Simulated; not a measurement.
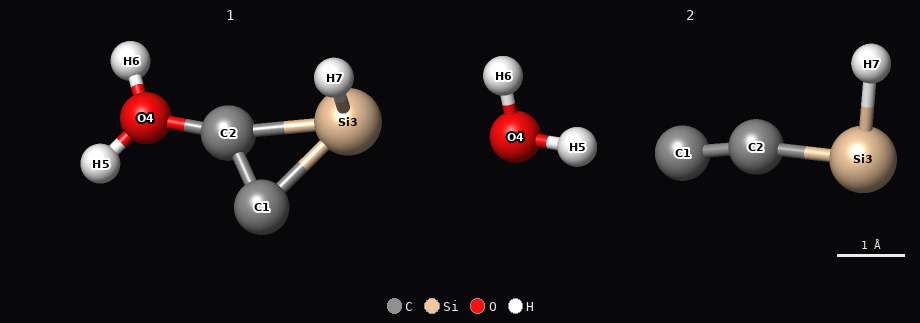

Two geometries of C₂H₃OSi (charge −1), drawn at one scale. One is the start of a relaxation, the other its converged end. Style: ball-and-stick. Shown at a tilt.

Level of theory: RKS PBE-D4/def2-SVPD. Set-up: force threshold 0.03 eV/Å; at most 250 steps.

Which of the two is the end point?

Answer. Structure 2 is the relaxed one. The largest move after the best rigid fit is that of O4, 1.59 Å. Largest moves by element: O 1.59 Å, Si 1.41 Å, H 1.34 Å, C 1.22 Å. Among the contacts that change: C2–O4 1.337 → 4.068 Å, C1–Si3 1.832 → 3.059 Å, C1–C2 1.343 → 1.274 Å, O4–H5 0.970 → 1.033 Å. Bonds break: C1–Si3 (1.83 → 3.06 Å), C2–O4 (1.34 → 4.07 Å). Among the angles between lasting bonds that change: C1–C2–Si3 67.7° → 169.2°, H5–O4–H6 118.3° → 101.8°. After 33 accepted moves (38 points after the start) the energy has fallen by 94.8 kcal/mol. The largest force component goes from 4.9 to 0.021 eV/Å. The line search rejected the trial steps at points 13, 16, 22, 32, 34 of the run, counted from 0. The forces were under the threshold at step 31 (counted from 0), but the run went on from there. The run took 65 s on 2 threads of Arm Neoverse V1 (shared host).
